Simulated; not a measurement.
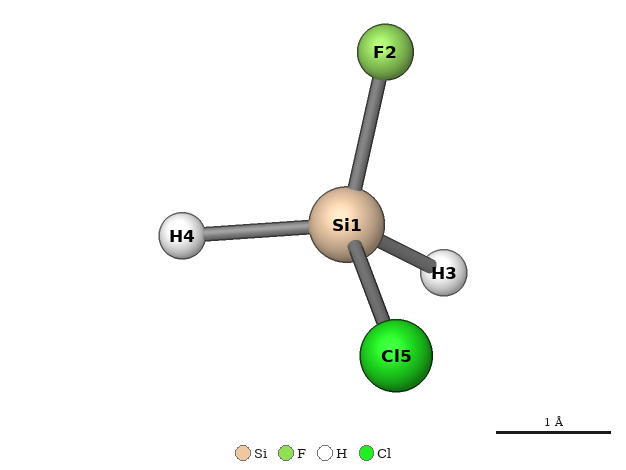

The view is orthographic, and the bar gives the scale. The computed structure is the end point of a PBE0-D4/def2-TZVP optimisation.

Write Cartesian coordinates in Å in the frame of the picture: x to the right, y up, z towards the viewer, origin at the mean of the atomic positions.

```xyz
5
ClFH2Si
Si  -0.04   0.03  -0.11
F    0.30   1.55   0.23
H    0.82  -0.39  -1.24
H   -1.48  -0.07  -0.39
Cl   0.40  -1.12   1.51
```

The PBE0-D4/def2-TZVP relaxation behind this (5 atoms in its input) took 3.4 s of wall time on 4 threads (processor not recorded). The program was a development build.
